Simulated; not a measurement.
# C2HGeLi: what the fields show

```xyz
5

C     0.5674   -0.2990   -1.0615
C    -0.1412    0.6329   -0.4398
Ge   -0.2607   -1.3172    0.3607
Li   -1.3137    1.1612    0.9236
H     1.2418   -0.3769   -1.9203
```

Geometry: B3LYP-D3(BJ)/def2-SVP.

Theory: isolated molecule in a Gaussian basis; Kohn-Sham density functional theory, functional PBE0.

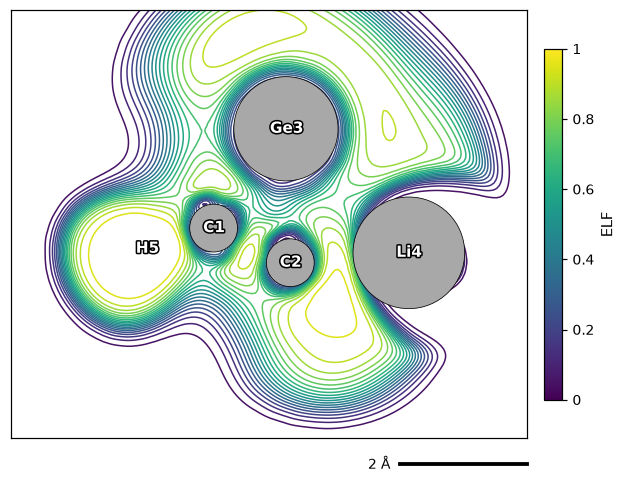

Figure 1. ELF on the molecular plane. Grey discs cover the atomic cores.

**Interpret the plot.**

The section cuts through C, Ge, Li and H sites.
C–C (1.33 Å): the ELF peaks at about 0.90 between the atoms; a short, multiple covalent bond.
C–Li (1.87 Å): the ELF peaks at about 0.95 in the valence shell of C, 0.7 Å from its nucleus, and is about 0.85 at the midpoint.
C–Ge (1.94 Å): the ELF peaks at about 0.80 in the valence shell of C, 0.7 Å from its nucleus, and is about 0.45 at the midpoint.
C–H (1.09 Å): the ELF climbs to about 1 towards the hydrogen, as it does in any bond to H: a covalent bond by its length.
C–Ge (2.11 Å): the ELF peaks at about 0.65 in the valence shell of C, 0.7 Å from its nucleus, and is about 0.40 at the midpoint.

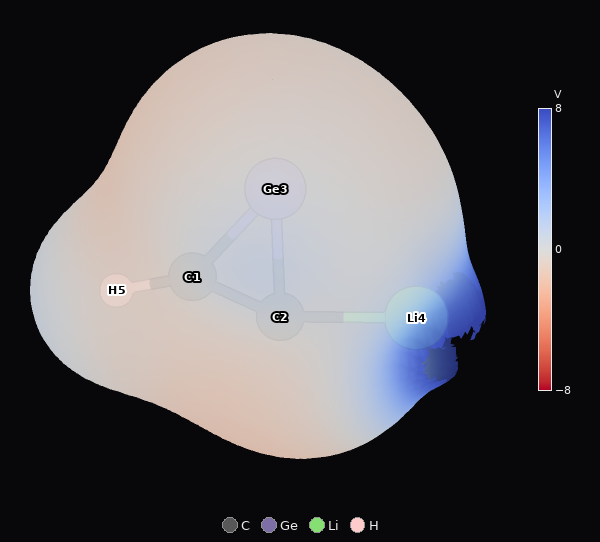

Figure 2. The electrostatic potential painted on the density surface at 0.002 e/bohr³, seen at a tilt; red is negative and blue positive.

**Where is the surface potential most negative and most positive?**

The most negative region (about −1.6 V, or −37 kcal/mol for a unit charge) lies over C2, the most positive (about +7.8 V, or +180 kcal/mol for a unit charge) over Li4.

**What dipole moment does the calculation give?**

Its dipole moment is 4.55 D.

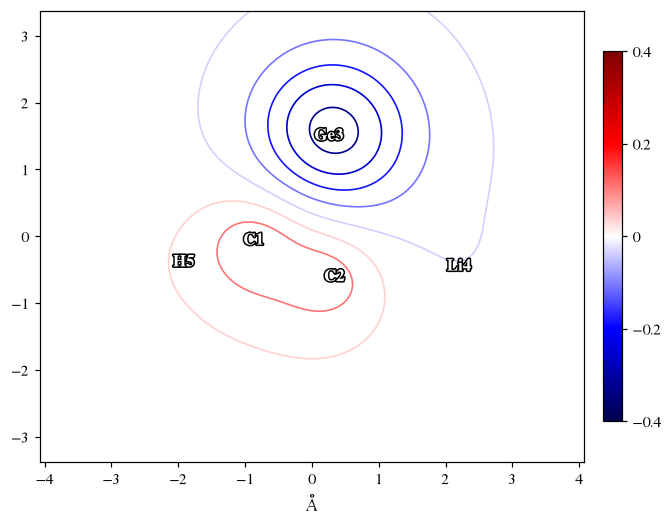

Figure 3. The LUMO on a plane 0.8 Å above the molecular plane (values in Å⁻³ᐟ²; the overall sign is arbitrary).

**What is the character of this orbital?**

It lies mainly on Ge3 (about 75 %), C1 (about 10 %) and C2 (about 10 %); it changes sign across the molecular plane (π type); π-bonding across C1–C2; π-antibonding (a node) across C2–Li4. Its energy is −1.33 eV.

Cost: the run behind this (5 atoms in its input) took 6.6 s (wall time) on one thread of Arm Neoverse V1. The command was `dft run input.yaml --threads 1 --pin off --max-ram 2610MiB --events-out events.jsonl --progress --plain --runs-dir runs`. The host was shared, so the time is rough. The program was a development build.
